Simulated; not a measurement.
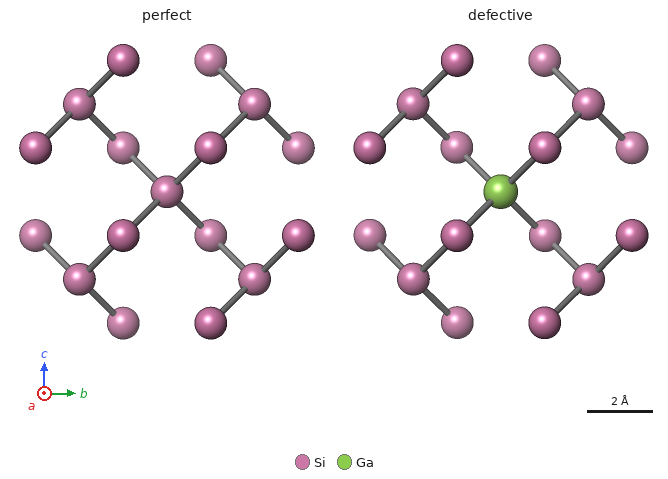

Left: perfect Si. Right: the same region with one point defect, after relaxing the atoms in a supercell of 64 sites. A ball-and-stick model of the atoms within 5.4 Å of one point, in a slice 4.2 Å thick across the line of sight, seen along the a axis.

Level of theory: DFT, PBEsol, PAW, plane waves. Set-up: plane-wave cutoff 420 eV; k-point mesh 1 × 1 × 1; mesh shifted by (0.25, 0.25, 0.25); no spin polarisation. Fermi-Dirac smearing of 0.01 eV. A uniform background neutralises the charged cell. The axes drawn are those of the host's conventional cell.

Which defect is it?

Answer. A silicon atom is replaced by gallium.

The charge state of the cell is −1.

How does the lattice respond?

Answer. In the host the Si atom has 4 Si at 2.35 Å; the Ga atom ends with 4 Si at 2.37 Å. Of the host's atoms, a silicon atom moves furthest from its site, by 0.02 Å.

Limits of the set-up: the cell is charged, on a uniform background, and energies carry no finite-size correction.

Time and hardware: the PBEsol relaxation behind this (64 atoms in its input) needed 4.7 s of wall time on one NVIDIA GB300 GPU, with 8 threads of Arm Neoverse V2. The machine was shared, and the program was a development build.
